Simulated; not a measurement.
## C₃H₁₀Si₂: one change and its effect

System: C₃H₁₀Si₂.
Method of the first run: RKS wB97M-V/def2-SVP.

The geometry comes from this level: PBE0-D4/def2-TZVP. Text and figures count atoms from 1; the logs count them from 0 in places.

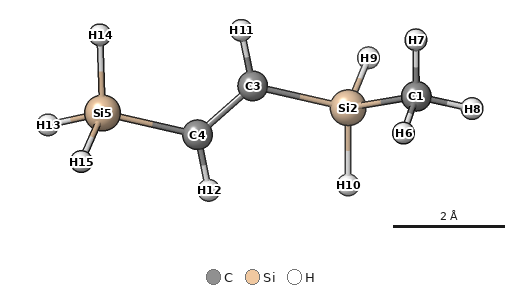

Fig. 1: The structure as given in the input (ball-and-stick view, seen at a tilt; atoms are numbered from 1 in the order of the input).

Input, the first run:
```yaml
crystal:
  periodic: [false, false, false]
  atoms:
    - {symbol: C, position_ang: [-2.613141, -0.839059, -0.448489]}
    - {symbol: Si, position_ang: [-0.943393, -0.602138, -1.258730]}
    - {symbol: C, position_ang: [0.397195, -0.337557, 0.012853]}
    - {symbol: C, position_ang: [1.131339, 0.777426, 0.100097]}
    - {symbol: Si, position_ang: [2.457997, 1.043852, 1.380357]}
    - {symbol: H, position_ang: [-2.886665, 0.039792, 0.139560]}
    - {symbol: H, position_ang: [-2.602067, -1.704451, 0.218623]}
    - {symbol: H, position_ang: [-3.388846, -1.003430, -1.200159]}
    - {symbol: H, position_ang: [-0.620200, -1.807385, -2.074935]}
    - {symbol: H, position_ang: [-0.955305, 0.588563, -2.153672]}
    - {symbol: H, position_ang: [0.589217, -1.134790, 0.734061]}
    - {symbol: H, position_ang: [0.943234, 1.575396, -0.620347]}
    - {symbol: H, position_ang: [3.777153, 1.283836, 0.733837]}
    - {symbol: H, position_ang: [2.543029, -0.163159, 2.244374]}
    - {symbol: H, position_ang: [2.148655, 2.232504, 2.221669]}
basis:
  gaussian: {orbitals: def2-SVP}
hamiltonian: {xc: {name: wB97M-V}}
output: {orbitals: {seedname: orbitals}}
```

Hardware: 4 CPU threads, shared host.

Output (the first run):
```
Functional definition: wB97M-V
  parameter omega = 0.3/bohr
  parameter cx = 0.15
  parameter cx01 = 1.007
  parameter cx10 = 0.259
  parameter css00 = 0.443
  parameter css04 = -1.437
  parameter css10 = -4.535
  parameter css20 = -3.390
  parameter css43 = 4.278
  parameter cos00 = 1.000
  parameter cos10 = 1.358
  parameter cos20 = 2.924
  parameter cos21 = -8.812
  parameter cos60 = -1.390
  parameter cos61 = 9.142
  parameter b = 6.0
  parameter c = 0.01
  gx(w, u) = 1 - cx + cx01*u + cx10*w
  gss(w, u) = css00 + css04*u^4 + css10*w + css20*w^2 + css43*w^4*u^3
  gos(w, u) = cos00 + cos10*w + (cos20 + cos21*u)*w^2 + (cos60 + cos61*u)*w^6
  exchange = spin_sum(e_x_unif_sr(omega)*gx(b97_w, b97_u_x)) + cx*exact_x_sr(omega) + exact_x_lr(omega)
  correlation = spin_sum(e_c_pw_mod_same_spin*gss(b97_w, b97_u_same))
      + integral(e_c_pw_mod_opposite_spin*gos(b97_w_opposite, b97_u_opposite)) + vv10(b, c)
1446 factors; their error is unknown
434 factors; integrals over basis functions are off by at most 7.9e-6 eV
mean field evaluation 1: about -19014.0695 eV, gradient 3.9e1 eV
mean field evaluation 2: about -19015.9302 eV, gradient 2.8e1 eV
mean field evaluation 4: about -19017.9455 eV, gradient 5.4e-1 eV
mean field evaluation 8: about -19017.9738 eV, gradient 2.3e-1 eV
mean field evaluation 16: about -19017.9739 eV, gradient 1.5e-5 eV
mean field -19017.97387410 eV, -698.8976490275 hartree, gradient 1.5e-5 eV, S^2 0.000000; 0 other end points of the search recorded, 0 dependent functions left out
reference -19017.97392847 eV, -698.8976510257 hartree; 28, 28 occupied and 100, 100 virtual orbitals, 1446 factors
Total energy: -19017.97392847 eV, -698.8976510257 hartree
```

The second run used a changed input.

The two runs side by side:

| quantity | the first run | the second run |
| --- | --- | --- |
| outcome | converged | converged |
| total energy (hartree) | −698.897651 | −699.267462 |
| HOMO (eV) | −10.05 | −10.11 |
| LUMO (eV) | 1.38 | 1.05 |
| basis functions | 128 | 611 |
| wall time (shared host) | 3.8 s | 30 s |

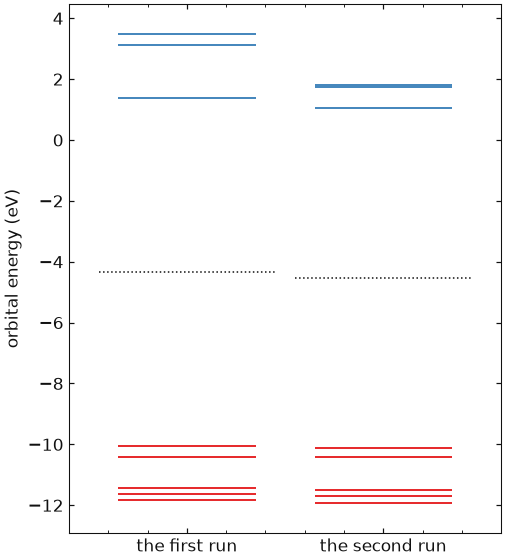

Fig. 2: The five highest filled and three lowest empty orbital energies of the two runs; the dotted lines part filled from empty levels. The HOMO–LUMO gap is 11.42 eV in the first run and 11.16 eV in the second run.

What was changed in the input?

The change (lines with − go, lines with + come):
```diff
-  gaussian: {orbitals: def2-SVP}
+  gaussian: {orbitals: "def2-QZVPP.json"}
```

The total energy of the second run is 232.1 kcal/mol lower, which measures the change of settings and not a stability. The HOMO goes from −10.05 to −10.11 eV. The LUMO goes from 1.38 to 1.05 eV. The basis functions go from 128 to 611.

Output (the second run):
```
Functional definition: wB97M-V
  parameter omega = 0.3/bohr
  parameter cx = 0.15
  parameter cx01 = 1.007
  parameter cx10 = 0.259
  parameter css00 = 0.443
  parameter css04 = -1.437
  parameter css10 = -4.535
  parameter css20 = -3.390
  parameter css43 = 4.278
  parameter cos00 = 1.000
  parameter cos10 = 1.358
  parameter cos20 = 2.924
  parameter cos21 = -8.812
  parameter cos60 = -1.390
  parameter cos61 = 9.142
  parameter b = 6.0
  parameter c = 0.01
  gx(w, u) = 1 - cx + cx01*u + cx10*w
  gss(w, u) = css00 + css04*u^4 + css10*w + css20*w^2 + css43*w^4*u^3
  gos(w, u) = cos00 + cos10*w + (cos20 + cos21*u)*w^2 + (cos60 + cos61*u)*w^6
  exchange = spin_sum(e_x_unif_sr(omega)*gx(b97_w, b97_u_x)) + cx*exact_x_sr(omega) + exact_x_lr(omega)
  correlation = spin_sum(e_c_pw_mod_same_spin*gss(b97_w, b97_u_same))
      + integral(e_c_pw_mod_opposite_spin*gos(b97_w_opposite, b97_u_opposite)) + vv10(b, c)
1867 factors; their error is unknown
509 factors; integrals over basis functions are off by at most 9.1e-6 eV
mean field evaluation 1: about -19021.5758 eV, gradient 5.3e1 eV
mean field evaluation 2: about -19024.1987 eV, gradient 4.0e1 eV
mean field evaluation 4: about -19028.0183 eV, gradient 1.2e0 eV
mean field evaluation 8: about -19028.0350 eV, gradient 4.7e-2 eV
mean field evaluation 16: about -19028.0369 eV, gradient 2.8e-5 eV
mean field -19028.03692171 eV, -699.2674592061 hartree, gradient 2.8e-5 eV, S^2 0.000000; 0 other end points of the search recorded, 0 dependent functions left out
reference -19028.03700802 eV, -699.2674623780 hartree; 28, 28 occupied and 583, 583 virtual orbitals, 1867 factors
Total energy: -19028.03700802 eV, -699.2674623780 hartree
```
